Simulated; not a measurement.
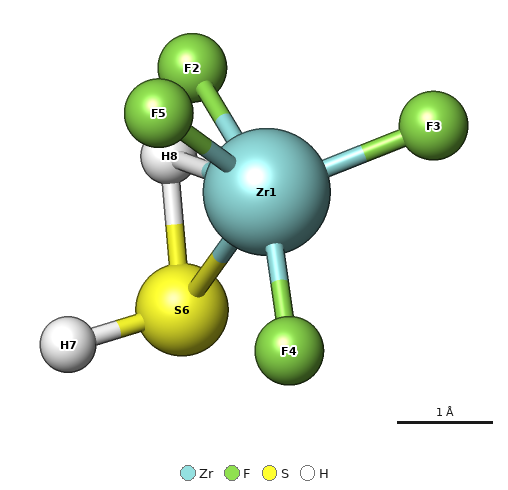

Fig. 1: The structure as given in the input (ball-and-stick view, seen at a tilt; atoms are numbered from 1 in the order of the input). Sticks mark near contacts. Bond lengths as drawn: F–H 1.16 Å, F–Zr 1.89 to 2.16 Å, H–S 1.34 to 1.62 Å, H–Zr 2.43 Å and S–Zr 2.74 Å.

ZrH2SF4: molecular dynamics (part 1 of 3)

- system: ZrH2SF4
- method: RHF/def2-SVP

It belongs to a series of runs on one base structure; here: dynamics from the highest image of the converged band. Figures and captions count atoms from 1; the log counts them from 0 in places.

### Output
```
Engine: dft, aarch64-unknown-linux-gnu
Functional definition: HF
  exchange = exact_x
  correlation = 0
1183 factors; integrals over basis functions are off by at most 3.5e-4 eV
mean field evaluation 1: about -22928.1502 eV, gradient 5.7e1 eV
mean field evaluation 2: about -22928.2638 eV, gradient 5.8e1 eV
mean field evaluation 4: about -22934.4041 eV, gradient 2.4e0 eV
mean field evaluation 8: about -22934.4597 eV, gradient 9.4e-2 eV
mean field -22934.45970024 eV, -842.8258484486 hartree, gradient 8.8e-5 eV, S^2 0.000000; 0 other end points of the search recorded, 0 dependent functions left out
the calculation of the forces begins
reference -22934.45970024 eV, -842.8258484486 hartree; 33, 33 occupied and 82, 82 virtual orbitals, 1183 factors
md step     0: t =     0.00 fs  T =   100.0 K  F+E_penalty+E_count = -22934.45970024 eV  E_kin = 0.077556 eV  conserved = -22934.38214424 eV  (38 SCF iters)
these checks for a lower state are left out or cut short: starts, cluster_reference, orbital_swaps, neighbouring_geometries, increment
1183 factors; integrals over basis functions are off by at most 3.5e-4 eV
mean field evaluation 16: about -22934.4589 eV, gradient 2.1e-3 eV
mean field -22934.45893959 eV, -842.8258204952 hartree, gradient 1.2e-5 eV, S^2 0.000000; 0 other end points of the search recorded, 0 dependent functions left out
the calculation of the forces begins
reference -22934.45893959 eV, -842.8258204952 hartree; 33, 33 occupied and 82, 82 virtual orbitals, 1183 factors
md step     1: t =     0.50 fs  T =    99.0 K  F+E_penalty+E_count = -22934.45893959 eV  E_kin = 0.076804 eV  conserved = -22934.38213585 eV  (39 SCF iters)
[... from here on the SCF iterations and repeated set-up lines of each step are left out, up to the last step ...]
md step     2: t =     1.00 fs  T =    96.3 K  F+E_penalty+E_count = -22934.45680116 eV  E_kin = 0.074692 eV  conserved = -22934.38210870 eV  (39 SCF iters)
md step     3: t =     1.50 fs  T =    92.4 K  F+E_penalty+E_count = -22934.45371704 eV  E_kin = 0.071647 eV  conserved = -22934.38206963 eV  (39 SCF iters)
md step     4: t =     2.00 fs  T =    88.0 K  F+E_penalty+E_count = -22934.45030266 eV  E_kin = 0.068273 eV  conserved = -22934.38202987 eV  (40 SCF iters)
md step     5: t =     2.50 fs  T =    84.0 K  F+E_penalty+E_count = -22934.44718132 eV  E_kin = 0.065180 eV  conserved = -22934.38200149 eV  (40 SCF iters)
md step     6: t =     3.00 fs  T =    81.0 K  F+E_penalty+E_count = -22934.44479770 eV  E_kin = 0.062805 eV  conserved = -22934.38199288 eV  (39 SCF iters)
md step     7: t =     3.50 fs  T =    79.0 K  F+E_penalty+E_count = -22934.44328853 eV  E_kin = 0.061283 eV  conserved = -22934.38200544 eV  (39 SCF iters)
md step     8: t =     4.00 fs  T =    77.9 K  F+E_penalty+E_count = -22934.44246089 eV  E_kin = 0.060428 eV  conserved = -22934.38203308 eV  (39 SCF iters)
md step     9: t =     4.50 fs  T =    77.1 K  F+E_penalty+E_count = -22934.44188538 eV  E_kin = 0.059821 eV  conserved = -22934.38206486 eV  (39 SCF iters)
md step    10: t =     5.00 fs  T =    76.0 K  F+E_penalty+E_count = -22934.44106487 eV  E_kin = 0.058976 eV  conserved = -22934.38208929 eV  (39 SCF iters)
md step    11: t =     5.50 fs  T =    74.2 K  F+E_penalty+E_count = -22934.43961295 eV  E_kin = 0.057515 eV  conserved = -22934.38209837 eV  (40 SCF iters)
md step    12: t =     6.00 fs  T =    71.3 K  F+E_penalty+E_count = -22934.43738040 eV  E_kin = 0.055291 eV  conserved = -22934.38208969 eV  (39 SCF iters)
md step    13: t =     6.50 fs  T =    67.6 K  F+E_penalty+E_count = -22934.43449598 eV  E_kin = 0.052430 eV  conserved = -22934.38206605 eV  (40 SCF iters)
md step    14: t =     7.00 fs  T =    63.6 K  F+E_penalty+E_count = -22934.43132292 eV  E_kin = 0.049288 eV  conserved = -22934.38203451 eV  (40 SCF iters)
md step    15: t =     7.50 fs  T =    59.8 K  F+E_penalty+E_count = -22934.42835363 eV  E_kin = 0.046351 eV  conserved = -22934.38200310 eV  (40 SCF iters)
md step    16: t =     8.00 fs  T =    56.9 K  F+E_penalty+E_count = -22934.42608171 eV  E_kin = 0.044102 eV  conserved = -22934.38197933 eV  (40 SCF iters)
md step    17: t =     8.50 fs  T =    55.3 K  F+E_penalty+E_count = -22934.42488215 eV  E_kin = 0.042914 eV  conserved = -22934.38196856 eV  (39 SCF iters)
md step    18: t =     9.00 fs  T =    55.4 K  F+E_penalty+E_count = -22934.42492536 eV  E_kin = 0.042952 eV  conserved = -22934.38197311 eV  (39 SCF iters)
md step    19: t =     9.50 fs  T =    56.9 K  F+E_penalty+E_count = -22934.42613997 eV  E_kin = 0.044148 eV  conserved = -22934.38199187 eV  (63 SCF iters)
md step    20: t =    10.00 fs  T =    59.6 K  F+E_penalty+E_count = -22934.42823030 eV  E_kin = 0.046210 eV  conserved = -22934.38202049 eV  (40 SCF iters)
md step    21: t =    10.50 fs  T =    62.8 K  F+E_penalty+E_count = -22934.43074647 eV  E_kin = 0.048695 eV  conserved = -22934.38205196 eV  (39 SCF iters)
md step    22: t =    11.00 fs  T =    65.9 K  F+E_penalty+E_count = -22934.43319693 eV  E_kin = 0.051119 eV  conserved = -22934.38207774 eV  (39 SCF iters)
md step    23: t =    11.50 fs  T =    68.5 K  F+E_penalty+E_count = -22934.43518413 eV  E_kin = 0.053094 eV  conserved = -22934.38208988 eV  (39 SCF iters)
md step    24: t =    12.00 fs  T =    70.2 K  F+E_penalty+E_count = -22934.43653187 eV  E_kin = 0.054449 eV  conserved = -22934.38208238 eV  (39 SCF iters)
md step    25: t =    12.50 fs  T =    71.3 K  F+E_penalty+E_count = -22934.43737156 eV  E_kin = 0.055317 eV  conserved = -22934.38205486 eV  (39 SCF iters)
md step    26: t =    13.00 fs  T =    72.4 K  F+E_penalty+E_count = -22934.43814820 eV  E_kin = 0.056135 eV  conserved = -22934.38201298 eV  (40 SCF iters)
md step    27: t =    13.50 fs  T =    74.2 K  F+E_penalty+E_count = -22934.43953062 eV  E_kin = 0.057563 eV  conserved = -22934.38196772 eV  (40 SCF iters)
md step    28: t =    14.00 fs  T =    77.8 K  F+E_penalty+E_count = -22934.44223733 eV  E_kin = 0.060304 eV  conserved = -22934.38193356 eV  (40 SCF iters)
md step    29: t =    14.50 fs  T =    83.7 K  F+E_penalty+E_count = -22934.44681913 eV  E_kin = 0.064896 eV  conserved = -22934.38192306 eV  (40 SCF iters)
md step    30: t =    15.00 fs  T =    92.2 K  F+E_penalty+E_count = -22934.45346686 eV  E_kin = 0.071523 eV  conserved = -22934.38194393 eV  (40 SCF iters)
md step    31: t =    15.50 fs  T =   103.0 K  F+E_penalty+E_count = -22934.46189829 eV  E_kin = 0.079901 eV  conserved = -22934.38199726 eV  (40 SCF iters)
md step    32: t =    16.00 fs  T =   115.1 K  F+E_penalty+E_count = -22934.47134984 eV  E_kin = 0.089271 eV  conserved = -22934.38207849 eV  (40 SCF iters)
md step    33: t =    16.50 fs  T =   127.0 K  F+E_penalty+E_count = -22934.48066039 eV  E_kin = 0.098481 eV  conserved = -22934.38217910 eV  (40 SCF iters)
md step    34: t =    17.00 fs  T =   136.8 K  F+E_penalty+E_count = -22934.48842122 eV  E_kin = 0.106135 eV  conserved = -22934.38228662 eV  (40 SCF iters)
md step    35: t =    17.50 fs  T =   142.9 K  F+E_penalty+E_count = -22934.49319001 eV  E_kin = 0.110809 eV  conserved = -22934.38238146 eV  (39 SCF iters)
md step    36: t =    18.00 fs  T =   143.6 K  F+E_penalty+E_count = -22934.49380835 eV  E_kin = 0.111376 eV  conserved = -22934.38243275 eV  (39 SCF iters)
md step    37: t =    18.50 fs  T =   138.6 K  F+E_penalty+E_count = -22934.48986558 eV  E_kin = 0.107463 eV  conserved = -22934.38240254 eV  (40 SCF iters)
md step    38: t =    19.00 fs  T =   128.9 K  F+E_penalty+E_count = -22934.48223687 eV  E_kin = 0.099972 eV  conserved = -22934.38226442 eV  (39 SCF iters)
md step    39: t =    19.50 fs  T =   117.8 K  F+E_penalty+E_count = -22934.47339700 eV  E_kin = 0.091359 eV  conserved = -22934.38203830 eV  (39 SCF iters)
md step    40: t =    20.00 fs  T =   109.9 K  F+E_penalty+E_count = -22934.46702691 eV  E_kin = 0.085215 eV  conserved = -22934.38181159 eV  (39 SCF iters)
md step    41: t =    20.50 fs  T =   109.5 K  F+E_penalty+E_count = -22934.46665684 eV  E_kin = 0.084949 eV  conserved = -22934.38170823 eV  (40 SCF iters)
md step    42: t =    21.00 fs  T =   118.7 K  F+E_penalty+E_count = -22934.47384156 eV  E_kin = 0.092036 eV  conserved = -22934.38180556 eV  (40 SCF iters)
md step    43: t =    21.50 fs  T =   135.4 K  F+E_penalty+E_count = -22934.48706245 eV  E_kin = 0.104994 eV  conserved = -22934.38206841 eV  (39 SCF iters)
md step    44: t =    22.00 fs  T =   154.6 K  F+E_penalty+E_count = -22934.50227014 eV  E_kin = 0.119899 eV  conserved = -22934.38237089 eV  (40 SCF iters)
md step    45: t =    22.50 fs  T =   170.4 K  F+E_penalty+E_count = -22934.51475758 eV  E_kin = 0.132174 eV  conserved = -22934.38258376 eV  (39 SCF iters)
md step    46: t =    23.00 fs  T =   178.6 K  F+E_penalty+E_count = -22934.52112096 eV  E_kin = 0.138477 eV  conserved = -22934.38264366 eV  (40 SCF iters)
md step    47: t =    23.50 fs  T =   177.6 K  F+E_penalty+E_count = -22934.52028352 eV  E_kin = 0.137724 eV  conserved = -22934.38255938 eV  (39 SCF iters)
md step    48: t =    24.00 fs  T =   169.0 K  F+E_penalty+E_count = -22934.51342872 eV  E_kin = 0.131048 eV  conserved = -22934.38238053 eV  (40 SCF iters)
md step    49: t =    24.50 fs  T =   156.2 K  F+E_penalty+E_count = -22934.50327871 eV  E_kin = 0.121114 eV  conserved = -22934.38216424 eV  (40 SCF iters)
md step    50: t =    25.00 fs  T =   143.4 K  F+E_penalty+E_count = -22934.49320507 eV  E_kin = 0.111245 eV  conserved = -22934.38195969 eV  (40 SCF iters)
md step    51: t =    25.50 fs  T =   134.9 K  F+E_penalty+E_count = -22934.48643232 eV  E_kin = 0.104627 eV  conserved = -22934.38180531 eV  (64 SCF iters)
md step    52: t =    26.00 fs  T =   133.7 K  F+E_penalty+E_count = -22934.48540260 eV  E_kin = 0.103673 eV  conserved = -22934.38173007 eV  (40 SCF iters)
md step    53: t =    26.50 fs  T =   141.2 K  F+E_penalty+E_count = -22934.49129636 eV  E_kin = 0.109541 eV  conserved = -22934.38175504 eV  (40 SCF iters)
md step    54: t =    27.00 fs  T =   157.1 K  F+E_penalty+E_count = -22934.50370449 eV  E_kin = 0.121814 eV  conserved = -22934.38189074 eV  (40 SCF iters)
md step    55: t =    27.50 fs  T =   178.4 K  F+E_penalty+E_count = -22934.52049248 eV  E_kin = 0.138361 eV  conserved = -22934.38213119 eV  (40 SCF iters)
md step    56: t =    28.00 fs  T =   200.5 K  F+E_penalty+E_count = -22934.53795775 eV  E_kin = 0.155517 eV  conserved = -22934.38244068 eV  (40 SCF iters)
md step    57: t =    28.50 fs  T =   217.6 K  F+E_penalty+E_count = -22934.55147198 eV  E_kin = 0.168735 eV  conserved = -22934.38273702 eV  (40 SCF iters)
md step    58: t =    29.00 fs  T =   224.3 K  F+E_penalty+E_count = -22934.55682691 eV  E_kin = 0.173939 eV  conserved = -22934.38288815 eV  (39 SCF iters)
md step    59: t =    29.50 fs  T =   218.5 K  F+E_penalty+E_count = -22934.55225492 eV  E_kin = 0.169496 eV  conserved = -22934.38275859 eV  (40 SCF iters)
md step    60: t =    30.00 fs  T =   203.8 K  F+E_penalty+E_count = -22934.54034459 eV  E_kin = 0.158020 eV  conserved = -22934.38232423 eV  (40 SCF iters)
md step    61: t =    30.50 fs  T =   188.7 K  F+E_penalty+E_count = -22934.52815168 eV  E_kin = 0.146370 eV  conserved = -22934.38178156 eV  (40 SCF iters)
md step    62: t =    31.00 fs  T =   183.9 K  F+E_penalty+E_count = -22934.52407644 eV  E_kin = 0.142595 eV  conserved = -22934.38148106 eV  (40 SCF iters)
md step    63: t =    31.50 fs  T =   194.8 K  F+E_penalty+E_count = -22934.53268350 eV  E_kin = 0.151041 eV  conserved = -22934.38164219 eV  (40 SCF iters)
md step    64: t =    32.00 fs  T =   218.4 K  F+E_penalty+E_count = -22934.55153885 eV  E_kin = 0.169400 eV  conserved = -22934.38213919 eV  (40 SCF iters)
md step    65: t =    32.50 fs  T =   245.5 K  F+E_penalty+E_count = -22934.57302283 eV  E_kin = 0.190392 eV  conserved = -22934.38263048 eV  (40 SCF iters)
md step    66: t =    33.00 fs  T =   266.2 K  F+E_penalty+E_count = -22934.58933925 eV  E_kin = 0.206478 eV  conserved = -22934.38286155 eV  (40 SCF iters)
md step    67: t =    33.50 fs  T =   275.5 K  F+E_penalty+E_count = -22934.59644750 eV  E_kin = 0.213647 eV  conserved = -22934.38280068 eV  (40 SCF iters)
md step    68: t =    34.00 fs  T =   273.7 K  F+E_penalty+E_count = -22934.59479445 eV  E_kin = 0.212235 eV  conserved = -22934.38255990 eV  (39 SCF iters)
md step    69: t =    34.50 fs  T =   265.0 K  F+E_penalty+E_count = -22934.58778743 eV  E_kin = 0.205518 eV  conserved = -22934.38226990 eV  (40 SCF iters)
md step    70: t =    35.00 fs  T =   255.0 K  F+E_penalty+E_count = -22934.57981474 eV  E_kin = 0.197797 eV  conserved = -22934.38201753 eV  (40 SCF iters)
md step    71: t =    35.50 fs  T =   248.8 K  F+E_penalty+E_count = -22934.57482371 eV  E_kin = 0.192979 eV  conserved = -22934.38184464 eV  (40 SCF iters)
md step    72: t =    36.00 fs  T =   249.9 K  F+E_penalty+E_count = -22934.57556171 eV  E_kin = 0.193791 eV  conserved = -22934.38177082 eV  (40 SCF iters)
md step    73: t =    36.50 fs  T =   259.7 K  F+E_penalty+E_count = -22934.58319780 eV  E_kin = 0.201387 eV  conserved = -22934.38181044 eV  (40 SCF iters)
md step    74: t =    37.00 fs  T =   277.4 K  F+E_penalty+E_count = -22934.59708102 eV  E_kin = 0.215106 eV  conserved = -22934.38197535 eV  (40 SCF iters)
md step    75: t =    37.50 fs  T =   299.6 K  F+E_penalty+E_count = -22934.61460620 eV  E_kin = 0.232348 eV  conserved = -22934.38225829 eV  (39 SCF iters)
md step    76: t =    38.00 fs  T =   320.8 K  F+E_penalty+E_count = -22934.63142617 eV  E_kin = 0.248822 eV  conserved = -22934.38260409 eV  (40 SCF iters)
md step    77: t =    38.50 fs  T =   334.7 K  F+E_penalty+E_count = -22934.64243068 eV  E_kin = 0.259547 eV  conserved = -22934.38288385 eV  (40 SCF iters)
md step    78: t =    39.00 fs  T =   336.4 K  F+E_penalty+E_count = -22934.64379701 eV  E_kin = 0.260881 eV  conserved = -22934.38291644 eV  (40 SCF iters)
md step    79: t =    39.50 fs  T =   326.3 K  F+E_penalty+E_count = -22934.63566023 eV  E_kin = 0.253075 eV  conserved = -22934.38258497 eV  (40 SCF iters)
md step    80: t =    40.00 fs  T =   311.5 K  F+E_penalty+E_count = -22934.62360890 eV  E_kin = 0.241601 eV  conserved = -22934.38200768 eV  (40 SCF iters)
md step    81: t =    40.50 fs  T =   303.1 K  F+E_penalty+E_count = -22934.61663184 eV  E_kin = 0.235067 eV  conserved = -22934.38156459 eV  (40 SCF iters)
md step    82: t =    41.00 fs  T =   309.2 K  F+E_penalty+E_count = -22934.62143196 eV  E_kin = 0.239824 eV  conserved = -22934.38160807 eV  (39 SCF iters)
md step    83: t =    41.50 fs  T =   329.1 K  F+E_penalty+E_count = -22934.63734376 eV  E_kin = 0.255237 eV  conserved = -22934.38210679 eV  (40 SCF iters)
md step    84: t =    42.00 fs  T =   353.4 K  F+E_penalty+E_count = -22934.65678860 eV  E_kin = 0.274109 eV  conserved = -22934.38267932 eV  (65 SCF iters)
md step    85: t =    42.50 fs  T =   371.2 K  F+E_penalty+E_count = -22934.67081846 eV  E_kin = 0.287850 eV  conserved = -22934.38296817 eV  (40 SCF iters)
md step    86: t =    43.00 fs  T =   376.0 K  F+E_penalty+E_count = -22934.67452670 eV  E_kin = 0.291638 eV  conserved = -22934.38288880 eV  (40 SCF iters)
md step    87: t =    43.50 fs  T =   368.8 K  F+E_penalty+E_count = -22934.66861123 eV  E_kin = 0.286040 eV  conserved = -22934.38257100 eV  (40 SCF iters)
md step    88: t =    44.00 fs  T =   355.2 K  F+E_penalty+E_count = -22934.65763883 eV  E_kin = 0.275446 eV  conserved = -22934.38219266 eV  (40 SCF iters)
md step    89: t =    44.50 fs  T =   342.3 K  F+E_penalty+E_count = -22934.64736260 eV  E_kin = 0.265481 eV  conserved = -22934.38188160 eV  (40 SCF iters)
md step    90: t =    45.00 fs  T =   336.5 K  F+E_penalty+E_count = -22934.64264840 eV  E_kin = 0.260945 eV  conserved = -22934.38170368 eV  (40 SCF iters)
md step    91: t =    45.50 fs  T =   341.2 K  F+E_penalty+E_count = -22934.64631743 eV  E_kin = 0.264630 eV  conserved = -22934.38168752 eV  (40 SCF iters)
md step    92: t =    46.00 fs  T =   356.9 K  F+E_penalty+E_count = -22934.65861594 eV  E_kin = 0.276771 eV  conserved = -22934.38184501 eV  (40 SCF iters)
md step    93: t =    46.50 fs  T =   380.2 K  F+E_penalty+E_count = -22934.67703530 eV  E_kin = 0.294865 eV  conserved = -22934.38217016 eV  (40 SCF iters)
md step    94: t =    47.00 fs  T =   404.7 K  F+E_penalty+E_count = -22934.69650978 eV  E_kin = 0.313899 eV  conserved = -22934.38261076 eV  (40 SCF iters)
md step    95: t =    47.50 fs  T =   422.1 K  F+E_penalty+E_count = -22934.71039844 eV  E_kin = 0.327372 eV  conserved = -22934.38302664 eV  (39 SCF iters)
```

Cost: the run behind this (8 atoms in its input) took 5.8 min (wall time) on 2 threads of Arm Neoverse V1, with a peak memory of 0.25 GiB. Command: `dft run input.yaml --threads 2 --pin off --max-ram 3072MiB --backend cpu --events-out ev --progress --plain --runs-dir out`. The host was shared with other jobs. The program was a development build.
